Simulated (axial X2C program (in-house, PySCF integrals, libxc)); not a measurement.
**MtNa⁻: relativistic diatomic calculation**

System: MtNa⁻, single determinant with M_S = 3/2 and |Λ| = 2.
Method: r2SCAN, spin-free X2C-1e, Mt dyall-av2z, Na dyall-av2z (cores contracted) (axial X2C program (in-house, PySCF integrals, libxc)).

### Input
```
{"zs": [109, 11], "q": -1, "bas": ["dyall-av2z", "dyall-av2z"], "levels": ["PBE0", "HF", "r2SCAN", "TPSS"], "cc": false, "r0": 2.84, "npts": 10, "nst": 2, "ntry": 6, "opt": {"nrad": 20, "nth": 14}}
```

The line is the task of a batch: nuclear charges, charge, bases, the levels to run, a first guess of the distance and further settings. This report covers r2SCAN without spin-orbit coupling. The log is that of the reference distance 3.109 Å.

Launched within a batch (the task file carries these settings):
```bash
python <driver script> task.json out
```

### Log
```
spin-free X2C-1e  r2SCAN
basis functions 217  fitting functions 1179  grid points 480
iter        total energy     max residual
   1     -43849.313873703     6.92e-01
   2     -43849.321588809     1.22e-02
   3     -43849.322665062     5.26e-02
   4     -43849.322814050     4.02e-03
   5     -43849.322907886     1.22e-02
   6     -43849.322915391     1.20e-03
   7     -43849.322937944     4.22e-03
   8     -43849.322944374     5.15e-04
   9     -43849.322952396     4.37e-03
  10     -43849.322955013     1.24e-03
  11     -43849.322956323     5.52e-04
  12     -43849.322957061     1.04e-03
  13     -43849.322957342     4.69e-04
  14     -43849.322957413     6.21e-05
  15     -43849.322957430     6.95e-05
  16     -43849.322957432     2.71e-05
  17     -43849.322957433     1.91e-06
converged
one-electron -59501.03770318  Coulomb 16139.98785593  exact exchange 0.00000000  xc functional -692.35271002  nuclear repulsion 204.07959984
```

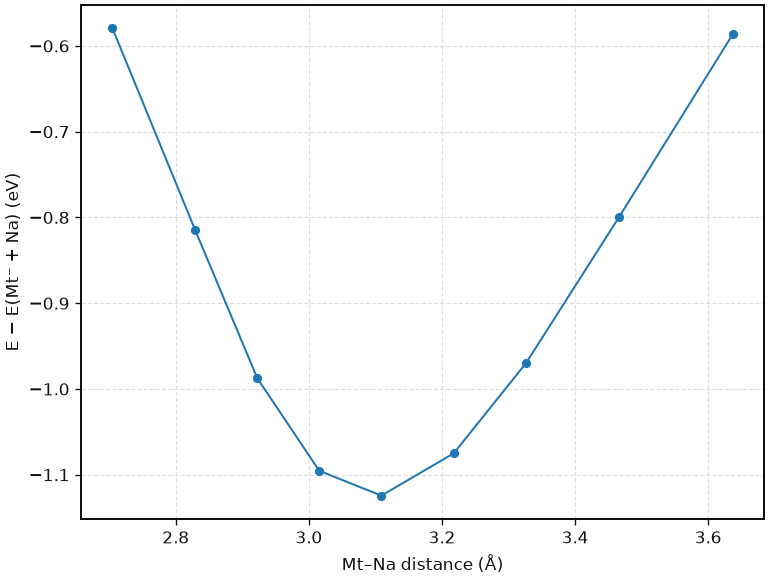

Energy at 9 bond lengths, for one set of occupations held fixed; the line joins the points. A polynomial of degree 6 through 9 points gives rₑ = 3.099 Å, ωₑ = 320.2 cm⁻¹, ωₑxₑ = 3.0 cm⁻¹ and Bₑ = 0.08266 cm⁻¹. The minimum lies 1.12 eV below Mt⁻ + Na, each computed as one determinant at the same level.

### Outcome

- outcome: converged; a filled level lies above zero
- bond length rₑ: 3.099 Å
- ωₑ: 320.2 cm⁻¹
- energy at the minimum: −43849.32297 hartree
- depth below the fragments: 1.12 eV
- largest ⟨S²⟩ along the curve: 3.77
- hardware: 1 thread of Arm Neoverse N1, 16 GiB of memory available, shared host
- wall time: 3.2 s
- peak memory: 0.42 GiB

### What is odd here

This input holds a deliberate oddity: coarse grid (nrad = 20.0) (nth = 14.0). The program ran to the end. Its numbers are those of the input as typed; this run alone doesn't show how far the oddity moves them. The highest filled level (r2SCAN, up to 1.67 eV) lies above zero. That is common for anions, where the functional's self-interaction leaves the outer electrons unbound; only the finite basis holds them, so such levels depend on it. Caveats: 9 of the 10 points asked for were kept; at every distance an empty level lies below a filled one, since the occupations are held fixed.
